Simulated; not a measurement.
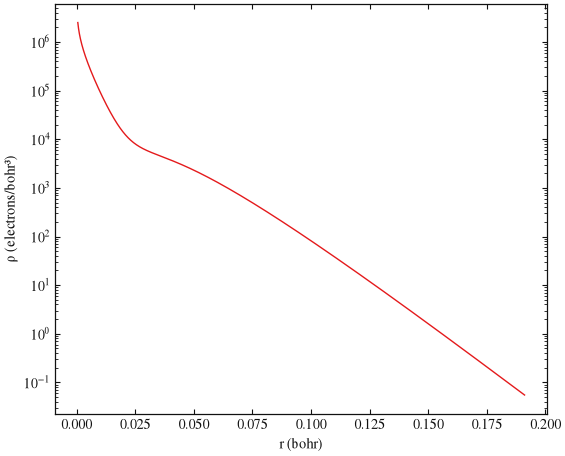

The uranium ion U⁸⁶⁺; electrons: [He] 2s2 2p2 (high spin). Method: scalar-relativistic Kohn-Sham, BLYP, spin-polarised, spherical densities, finite nucleus; computed with the in-house radial solver.

The plot shows the electron density ρ(r) on a logarithmic scale.

Describe it and give its main numbers.

The density falls from 2.5×10⁶ electrons/bohr³ at the inner end (r = 0.00055 bohr) to 0.001 at r = 0.239 bohr, a common measure of the size of an atom or ion. The steps in the slope mark the shells; the radial density has its minima at 0.025 bohr.

Timing: the run behind this needed 0.08 s (wall time) on one thread (processor not recorded).
